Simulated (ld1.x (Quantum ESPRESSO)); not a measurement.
# Eu: generating and testing an ultrasoft potential

Task: generate the file, and judge it by its errors in other configurations, its logarithmic derivatives, its ghosts and its cutoff.

The numbers are computed with ld1.x (Quantum ESPRESSO) 7.5 (PBE, scalar-relativistic, spin-unpolarised reference atom).

## 1. Settings

Typed settings, in words:

- element: europium (Eu, Z = 63)
- type: ultrasoft
- frozen core: [Kr] 4d10
- valence charge: 17
- reference configuration: 4f7 5s2 5p6 5d1 6s1 6p0
- partial waves: 5s (bound): rcut 1.80, rcutus 2.15 bohr; 6s (bound): rcut 1.80, rcutus 2.15 bohr; 5p (bound): rcut 2.15, rcutus 2.55 bohr; 6p (bound, empty): rcut 2.15, rcutus 2.55 bohr; 5d (bound): rcut 3.00, rcutus 3.45 bohr; 5d channel at 1.25 Ry: rcut 3.00, rcutus 3.45 bohr; 4f (bound): rcut 1.10, rcutus 1.45 bohr; 4f channel at 3.45 Ry: rcut 1.10, rcutus 1.45 bohr
- local potential: all-electron potential smoothed inside 3.35 bohr (lloc = -2)
- core correction: a·sin(br)/r model core inside 1.66 bohr
- augmentation charge: PSQ, inside the norm-conserving radii

## 2. Generating the potential

Eu.in reads:

```
 &input
   title='Eu', zed=63., rel=1, dft='PBE', iswitch=3,
   config='[Xe] 4f7 5d1 6s1 6p0',
   nld=4, rlderiv=3.75, eminld=-5.0, emaxld=5.0, deld=0.02
 /
 &inputp
   pseudotype=3, tm=.true., lloc=-2, rcloc=3.35,
   nlcc=.true., rcore=1.66,
   which_augfun='PSQ', rmatch_augfun_nc=.true.,
   file_pseudopw='Eu.UPF', file_wfcaegen='ae.wfc', file_wfcncgen='nc.wfc', file_beta='beta', file_chi='chi', file_wfcusgen='us.wfc'
 /
8
5S  1  0   2.00   0.00  1.80  2.15  0.0
6S  2  0   1.00   0.00  1.80  2.15  0.0
5P  2  1   6.00   0.00  2.15  2.55  0.0
6P  3  1   0.00   0.00  2.15  2.55  0.0
5D  3  2   1.00   0.00  3.00  3.45  0.0
5D  3  2   0.00   1.25  3.00  3.45  0.0
4F  4  3   7.00   0.00  1.10  1.45  0.0
4F  4  3   0.00   3.45  1.10  1.45  0.0
 &test
   configts(1)='4f7 5s2 5p6 5d1 6s1 6p0'
 /
```

Launch:

```
$ ld1.x < Eu.in > Eu.out
```

The output, Eu.out (without the banner and most projector matrices):

```text
     Program LD1 v.7.5
     --------------------------- All-electron run ----------------------------

     Eu
     scalar relativistic calculation

     atomic number is 63.00
     dft =PBE   lsd =0 sic =0 latt =0  beta=0.20 tr2=1.0E-14
     Exchange-correlation= PBE
                           (   1   4   3   4   0   0   0)
     mesh =1261 r(mesh) = 100.16965 a.u. xmin = -7.00 dx = 0.01250
     1 Ry =  13.60569312 eV, c = 137.03599908

     n l     nl                  e(Ry)          e(Ha)          e(eV)
     1 0     1S 1( 2.00)     -3555.1732     -1777.5866    -48370.5954
     2 0     2S 1( 2.00)      -583.7446      -291.8723     -7942.2498
     2 1     2P 1( 6.00)      -520.0523      -260.0261     -7075.6719
     3 0     3S 1( 2.00)      -128.4060       -64.2030     -1747.0532
     3 1     3P 1( 6.00)      -108.5879       -54.2939     -1477.4134
     4 0     4S 1( 2.00)       -25.4383       -12.7191      -346.1055
     4 1     4P 1( 6.00)       -18.9199        -9.4600      -257.4184
     3 2     3D 1(10.00)       -82.1074       -41.0537     -1117.1283
     5 0     5S 1( 2.00)        -3.2068        -1.6034       -43.6304
     5 1     5P 1( 6.00)        -1.6767        -0.8384       -22.8129
     4 2     4D 1(10.00)        -9.8419        -4.9210      -133.9061
     4 3     4F 1( 7.00)        -0.1304        -0.0652        -1.7741
     5 2     5D 1( 1.00)        -0.0783        -0.0391        -1.0652
     6 0     6S 1( 1.00)        -0.2427        -0.1213        -3.3015
     6 1     6P 1( 0.00)        -0.0791        -0.0396        -1.0765

     final scf error:  6.0E-15 reached in  38 iterations

     Etot =  -21687.975562 Ry,  -10843.987781 Ha, -295079.939950 eV

     Ekin =   23236.924441 Ry,   11618.462220 Ha,  316154.463065 eV
     Encl =  -52869.284627 Ry,  -26434.642314 Ha, -719323.262273 eV
     Eh   =    8428.462523 Ry,    4214.231261 Ha,  114675.074582 eV
     Exc  =    -484.077898 Ry,    -242.038949 Ha,   -6586.215324 eV

     normalization and overlap integrals

     s(1S/1S) =  1.000000  <r> =   0.0223  <r2> =    0.0007  r(max) =   0.0142
     s(2S/2S) =  1.000000  <r> =   0.0951  <r2> =    0.0107  r(max) =   0.0806
     s(2P/2P) =  1.000000  <r> =   0.0839  <r2> =    0.0086  r(max) =   0.0652
     s(3S/3S) =  1.000000  <r> =   0.2495  <r2> =    0.0711  r(max) =   0.2275
     s(3P/3P) =  1.000000  <r> =   0.2480  <r2> =    0.0713  r(max) =   0.2247
     s(4S/4S) =  1.000000  <r> =   0.5660  <r2> =    0.3615  r(max) =   0.5256
     s(4P/4P) =  1.000000  <r> =   0.5993  <r2> =    0.4085  r(max) =   0.5526
     s(3D/3D) =  1.000000  <r> =   0.2259  <r2> =    0.0600  r(max) =   0.1839
     s(5S/5S) =  1.000000  <r> =   1.3829  <r2> =    2.1545  r(max) =   1.2298
     s(5P/5P) =  1.000000  <r> =   1.6375  <r2> =    3.0580  r(max) =   1.4111
     s(4D/4D) =  1.000000  <r> =   0.6539  <r2> =    0.4964  r(max) =   0.5737
     s(4F/4F) =  1.000001  <r> =   0.9879  <r2> =    1.4029  r(max) =   0.5956
     s(5D/5D) =  1.000000  <r> =   3.7759  <r2> =   18.7144  r(max) =   2.2409
     s(6S/6S) =  1.000000  <r> =   4.4082  <r2> =   22.2219  r(max) =   3.6946
     s(6P/6P) =  1.000000  <r> =   6.4676  <r2> =   48.5457  r(max) =   5.1777

     ------------------------ End of All-electron run ------------------------

     --------------------- Generating US pseudopotential ---------------------

      Generating local potential from pseudized AE potential:
      Matching radius rcloc =   3.3500
      Enforcing V''(0)=0 (lloc=-2)

      Local pseudo, rcloc= 3.343 Estimated cut-off energy=     3.04 Ry

      Computing core charge for nlcc:

       r > 1.66 : true rho core
       r < 1.66 : rho core = a sin(br)/r    a=   0.31  b=   1.73

      Integrated core pseudo-charge :   0.34
      Wfc-us  5S rcutus= 2.132  Estimated cut-off energy=    11.99 Ry
      Wfc-us  6S rcutus= 2.132  Estimated cut-off energy=    23.83 Ry
      Wfc-us  5P rcutus= 2.539  Estimated cut-off energy=    13.17 Ry
      Wfc-us  6P rcutus= 2.539  Estimated cut-off energy=    24.12 Ry
      Wfc-us  5D rcutus= 3.428  Estimated cut-off energy=     9.65 Ry
      Wfc-us  5D rcutus= 3.428  Estimated cut-off energy=    18.48 Ry
      Wfc-us  4F rcutus= 1.465  Estimated cut-off energy=    73.87 Ry
      Wfc-us  4F rcutus= 1.465  Estimated cut-off energy=    64.24 Ry

     Q pseudized with Bessel functions
     Expected ecutrho=     454.2915 due to l1=  3   l2=  3

     ------------------- End of pseudopotential generation -------------------

     [... the all-electron block is printed once more ...]


     Computing logarithmic derivative in   3.76457
     Computing logarithmic derivative in   3.76457
     Computing the partial wave expansion
     R is outside the sphere for l=    0 j= 0.00
     R is outside the sphere for l=    0 j= 0.00
     R is outside the sphere for l=    1 j= 0.00
     R is outside the sphere for l=    1 j= 0.00
     R is outside the sphere for l=    2 j= 0.00
     R is outside the sphere for l=    2 j= 0.00
     R is outside the sphere for l=    3 j= 0.00
     R is outside the sphere for l=    3 j= 0.00

     ---------------------- Testing the pseudopotential ----------------------

     Eu
     scalar relativistic calculation

     atomic number is 63.00   valence charge is 17.00
     dft =PBE   lsd =0 sic =0 latt =0  beta=0.20 tr2=1.0E-14
     mesh =1261 r(mesh) = 100.16965 xmin = -7.00 dx = 0.01250

     n l     nl             e AE (Ry)        e PS (Ry)    De AE-PS (Ry)
     4 3     4F   1( 7.00)       -0.13039       -0.13039       -0.00001
     1 0     5S   1( 2.00)       -3.20678       -3.20677       -0.00001
     2 1     5P   1( 6.00)       -1.67672       -1.67671       -0.00001
     3 2     5D   1( 1.00)       -0.07829       -0.07829       -0.00000
     2 0     6S   1( 1.00)       -0.24265       -0.24265       -0.00000
     3 1     6P   1( 0.00)       -0.07912       -0.07912       -0.00000

     eps = 2.6E-17  iter = 11

     Etot =  -21687.975562 Ry,  -10843.987781 Ha, -295079.939950 eV
     Etotps =  -176.408453 Ry,     -88.204227 Ha,   -2400.159277 eV

     Ekin =      53.281054 Ry,      26.640527 Ha,     724.925665 eV
     Encl =    -326.890912 Ry,    -163.445456 Ha,   -4447.577436 eV
     Ehrt =     164.118737 Ry,      82.059368 Ha,    2232.949167 eV
     Ecxc =     -20.011560 Ry,     -10.005780 Ha,    -272.271148 eV
     (Ecc =      -0.167953 Ry,      -0.083977 Ha,      -2.285121 eV)
     Epseu=     -46.905771 Ry,     -23.452885 Ha,    -638.185526 eV

     ---------------------- End of pseudopotential test ----------------------
```

Run time: 1.7 s. Hardware: 1 thread of Neoverse-V1, shared host. This counts the later configuration tests of the new file too.

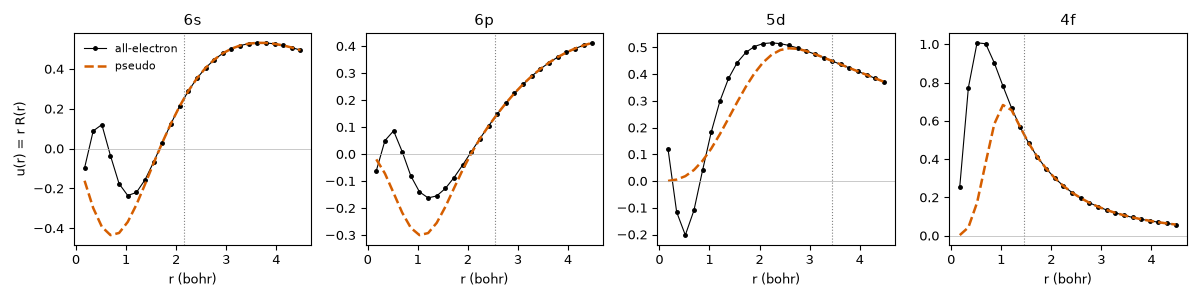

All-electron and pseudo partial waves (6s, 6p, 5d, 4f), with the matching radii dotted. The curves join 26 sampled radii, too few to resolve the innermost nodes.

## 3. Configuration tests

Eu.test.in reads:

```
 &input
   title='Eu', zed=63., rel=1, dft='PBE', iswitch=2,
   config='[Xe] 4f7 5d1 6s1 6p0'
 /
 &test
   file_pseudo='Eu.UPF', nconf=8,
   configts(1)='4f7 5s2 5p6 5d1 6s1 6p0',
   configts(2)='4f7 5s2 5p6 5d0 6s2 6p0',
   configts(3)='4f7 5s2 5p6 5d0 6s1 6p0',
   configts(4)='4f7 5s2 5p6 5d0 6s0 6p0',
   configts(5)='4f7 5s2 5p6 5d0 6s1 6p1',
   configts(6)='4f6 5s2 5p6 5d1 6s2 6p0',
   configts(7)='4f7 5s1 5p6 5d0 6s2 6p0',
   configts(8)='4f6 5s2 5p6 5d0 6s2 6p0'
 /
```

Launch:

```
$ ld1.x < Eu.test.in > Eu.test.out
```

Eu.test.out, the pseudopotential blocks:

```text
     ---------------------- Testing the pseudopotential ----------------------

     Eu
     scalar relativistic calculation

     atomic number is 63.00   valence charge is 17.00
     dft =PBE   lsd =0 sic =0 latt =0  beta=0.20 tr2=1.0E-14
     mesh =1261 r(mesh) = 100.16965 xmin = -7.00 dx = 0.01250

     n l     nl             e AE (Ry)        e PS (Ry)    De AE-PS (Ry)
     4 3     4F   1( 7.00)       -0.13039       -0.13039       -0.00001
     1 0     5S   1( 2.00)       -3.20678       -3.20677       -0.00001
     2 1     5P   1( 6.00)       -1.67672       -1.67671       -0.00001
     3 2     5D   1( 1.00)       -0.07829       -0.07829       -0.00000
     2 0     6S   1( 1.00)       -0.24265       -0.24265       -0.00000
     3 1     6P   1( 0.00)       -0.07912       -0.07912       -0.00000

     eps = 5.6E-17  iter = 11

     Etot =  -21687.975562 Ry,  -10843.987781 Ha, -295079.939950 eV
     Etotps =  -176.408453 Ry,     -88.204227 Ha,   -2400.159279 eV

     Ekin =      53.281053 Ry,      26.640527 Ha,     724.925663 eV
     Encl =    -326.890912 Ry,    -163.445456 Ha,   -4447.577437 eV
     Ehrt =     164.118737 Ry,      82.059368 Ha,    2232.949168 eV
     Ecxc =     -20.011560 Ry,     -10.005780 Ha,    -272.271148 eV
     (Ecc =      -0.167953 Ry,      -0.083977 Ha,      -2.285121 eV)
     Epseu=     -46.905771 Ry,     -23.452885 Ha,    -638.185526 eV

     ---------------------- End of pseudopotential test ----------------------
```

7 tests gave no usable energy difference (4f7 5s2 5p6 5d0 6s2 6p0; 4f7 5s2 5p6 5d0 6s1 6p0; 4f7 5s2 5p6 5d0 6s0 6p0; 4f7 5s2 5p6 5d0 6s1 6p1; others); the test run stopped with "negative rho".

## 4. Scattering by logarithmic derivatives

Taken from the files of the generation run. The phase is arctan(r·u′/u) with u = r·R, unwrapped, with energies in Ry. A pole is an energy at which the radial function vanishes at the test radius. The pseudo phase is shifted by a multiple of π to meet the all-electron one at the reference energy. Levels narrower than the energy grid can be missing from the poles. The last column is the largest difference on the grid between −1 and +1 Ry.

| channel | radius (bohr) | reference (Ry) | poles AE | poles PS | window around the reference with phases within 0.05 rad (Ry) | largest difference near zero (rad) |
| --- | --- | --- | --- | --- | --- | --- |
| s | 3.77 | -0.24 | -3.21, 0.88 | -3.21, 0.88 | the whole range | 0.000 |
| p | 3.77 | -0.08 | -1.65, 1.71 | -1.65, 1.72 | below 3.4 | 0.001 |
| d | 3.77 | -0.08 | 0.28, 3.28 | 0.28, 3.24 | below 5.0 | 0.000 |
| f | 3.77 | -0.13 | -0.12, 2.18 | -0.12, 2.22 | below 0.7 | 0.137 |

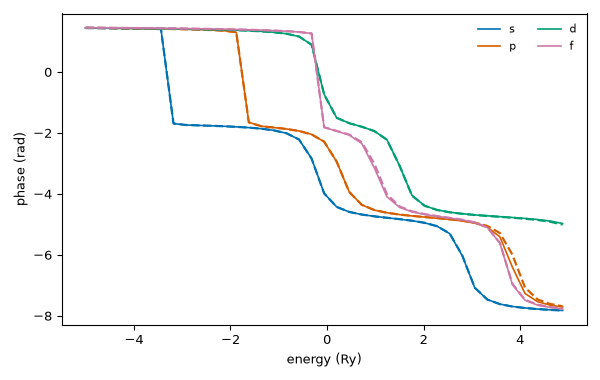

All-electron (solid) and pseudo (dashed) phases against energy.

## 5. Cutoff and ghost test in a Bessel basis

This step uses the generator's waves and projectors in a separate script. Basis: spherical Bessel functions vanishing at 20 bohr, q² up to the cutoff; potential fixed at the reference.

All-electron valence levels (Ry): 5s -3.2068, 6s -0.2427, 5p -1.6767, 6p -0.0791, 5d -0.0783, 4f -0.1304. The lowest levels of each channel (Ry) by cutoff; the last column sums, over occupied levels, occupation times the distance from the level at 400 Ry. A positive value at high cutoff is not a bound level.

| cutoff (Ry) | s #1 | s #2 | p #1 | p #2 | d #1 | f #1 | Σ f·Δε (mRy) |
| --- | --- | --- | --- | --- | --- | --- | --- |
| 8 | -3.1872 | -0.2268 | -1.6596 | -0.0679 | -0.0782 | 0.0818 | 1643.7 |
| 15 | -3.2064 | -0.2410 | -1.6764 | -0.0770 | -0.0784 | 0.0818 | 1489.9 |
| 25 | -3.2067 | -0.2428 | -1.6767 | -0.0790 | -0.0784 | 0.0817 | 1485.4 |
| 40 | -3.2068 | -0.2429 | -1.6767 | -0.0791 | -0.0784 | 0.0296 | 1120.4 |
| 50 | -3.2068 | -0.2429 | -1.6767 | -0.0791 | -0.0784 | -0.1064 | 168.2 |
| 70 | -3.2068 | -0.2429 | -1.6767 | -0.0791 | -0.0784 | -0.1291 | 9.0 |
| 100 | -3.2068 | -0.2429 | -1.6767 | -0.0791 | -0.0784 | -0.1302 | 1.3 |
| 110 | -3.2068 | -0.2429 | -1.6767 | -0.0791 | -0.0784 | -0.1303 | 0.9 |
| 140 | -3.2068 | -0.2429 | -1.6767 | -0.0791 | -0.0784 | -0.1304 | 0.4 |
| 400 | -3.2068 | -0.2429 | -1.6767 | -0.0791 | -0.0784 | -0.1304 | 0.0 |

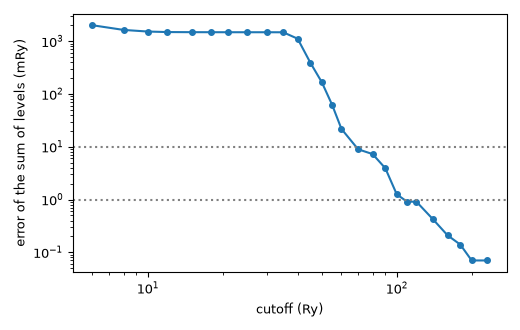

Occupation-weighted error of the valence levels against the cutoff; the dotted lines mark 10 and 1 mRy.

The sum stays within 10 mRy from 70 Ry and within 1 mRy from 110 Ry. The sum leaves out empty levels, which can need more. Ghost test: no level below the all-electron spectrum of its channel (s, p, d, f tested).

## 6. What came out

| quantity | value |
| --- | --- |
| cutoffs for 10 and 1 mRy, occupied levels | 70 Ry and 110 Ry |
| bound ghosts | none found |
| configuration tests | no usable energy difference |
| largest phase difference near zero energy, channels read | 0.137 rad |
| lowest eigenvalue of the overlap (Bessel basis) | 0.105 (p) |
| density cutoff estimated by the generator | 454 Ry |

The test run broke off, so later configurations gave nothing; no test gave an energy difference. It counts as of middling hardness, with 70 Ry needed at the looser tolerance. The slowest occupied level is 4f: taken alone it needs 90 Ry to come within 1 mRy, against 18 Ry for 6s. It is free of bound ghosts as far as tested. Of the channels read, f scatters worst near zero energy, by up to 0.14 rad. These are tests on the free atom; a crystal test is still owed.
